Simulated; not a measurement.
```xyz
11
charge 1, multiplicity 2
C    -1.8799    0.0605   -0.0029
O    -0.9263   -0.9830    0.0377
Si    0.6311   -0.8936   -0.3589
F     0.8102   -0.6710   -1.9222
N     1.3499    0.4468    0.4016
C     2.2101    1.2000    0.7519
O     3.0150    1.9542    1.1168
H    -1.5033    0.9595    0.4938
H    -2.7744   -0.2818    0.5175
H    -2.1425    0.3056   -1.0353
H     1.2757   -2.1540    0.0206
```

Geometry: the geometry of the neutral molecule.

What structure does this define?

It has 11 atoms: 2 carbon, 4 hydrogen, 1 fluorine, 1 nitrogen, 2 oxygen and 1 silicon (C₂H₄FNO₂Si⁺). It is an open-shell species. Coordination: 1 C tetrahedral; 1 O bent; 1 Si tetrahedral; 1 N bent; 1 C linear.

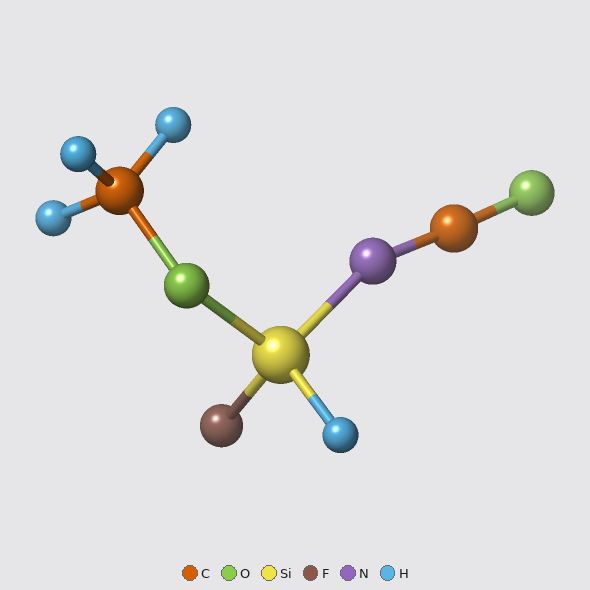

Figure made from data computed with an electronic-structure code.
